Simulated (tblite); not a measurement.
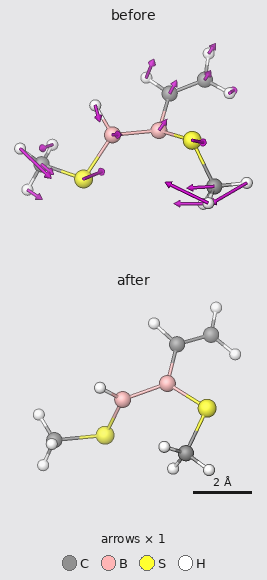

The structure of C4H10B2S2 before (top) and after (bottom) a relaxation, at one scale. The purple arrows give the displacements, at their true length.

A ball-and-stick model, seen at a tilt.

Computed with GFN2-xTB geometry optimisation, gas phase (tblite 0.8.0). 

Q: Summarise the run.

A: Over 137 geometry steps the energy falls by 158.4 kJ/mol. The largest moves after the best rigid fit, 1.70 Å, are those of H atoms. Largest moves by element: H 1.70 Å, S 1.40 Å, C 0.99 Å, B 0.51 Å. Some distances before and after: B–S 1.909 → 1.784 Å, B–S 1.852 → 1.768 Å, C–H 1.136 → 1.085 Å, C–S 1.786 → 1.830 Å. Bond angles that change, for instance: B–B–S 112.8° → 123.2°, B–B–H 115.8° → 122.5°, B–S–C 109.7° → 103.7°. Among other motions, groups turn about C–S by about 65°, B–S by about 40°, C–S by about 25°. Cost: 1.8 s on 1 thread of Arm Neoverse N1, on a shared host.
